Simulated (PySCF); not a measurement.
## Run report: SiHCl₂F, single-point calculation

The run: single-point calculation of SiHCl₂F, SMILES F[SiH](Cl)Cl. Method and program: HF/3-21G, RHF (PySCF 2.14.0).

The geometry comes from this level: PBE0-D4/def2-TZVP.

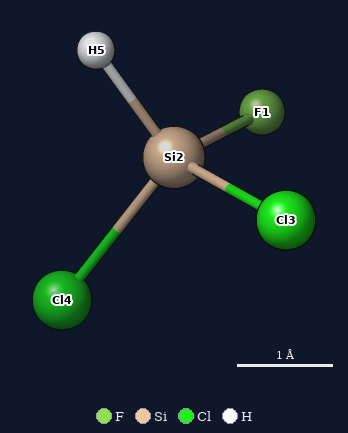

**Figure 1.** The input geometry (ball-and-stick view, seen at a tilt; atoms are numbered from 1 in the order of the input). Bond lengths as drawn: Cl–Si 2.02 Å, F–Si 1.58 Å and H–Si 1.47 Å.

## Results in brief

| quantity | value |
| --- | --- |
| outcome | converged |
| total energy | −1301.603776 hartree |
| basis functions | 50 |
| HOMO | −13.39 eV |
| LUMO | 3.38 eV |
| dipole moment | 2.15 D |
| hardware | 1 thread of Arm Neoverse V2, 112 GiB of memory available, shared host |
| wall time | 0.61 s |
| peak memory | 0.13 GiB |

## Input file (run.py)
```python
from pyscf import gto, scf

mol = gto.Mole()
mol.atom = [
    ('F', (0.035500, -0.682700, 1.466900)),
    ('Si', (0.115700, -0.048400, 0.020800)),
    ('Cl', (-0.511900, 1.872300, 0.131500)),
    ('Cl', (-1.092800, -1.108700, -1.208300)),
    ('H', (1.503300, -0.106100, -0.452400)),
]
mol.basis = '3-21g'
mol.max_memory = 1860
mol.verbose = 3
mol.build()

mf = scf.RHF(mol)
mf.conv_tol = 1e-10
mf.kernel()
if not mf.converged:
    mf = mf.newton().run(mf.mo_coeff, mf.mo_occ)

energy = mf.e_tot
print('E(%s) = %.9f' % ('HF', energy))
```

Command:
```bash
OMP_NUM_THREADS=1 python run.py
```

## Output
```
converged SCF energy = -1301.60377618888
E(HF) = -1301.603776189
```

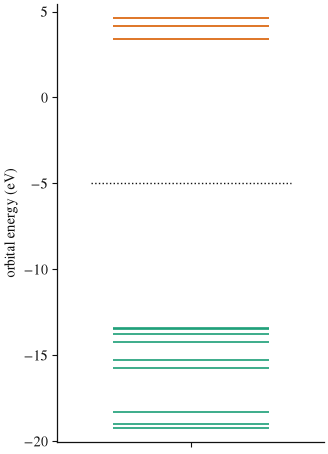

**Figure 2.** Orbital energies near the frontier; the dotted line parts filled from empty levels, and levels within 0.02 eV of each other stand side by side. Highest filled −13.39 eV, lowest empty 3.38 eV, 16.77 eV apart.
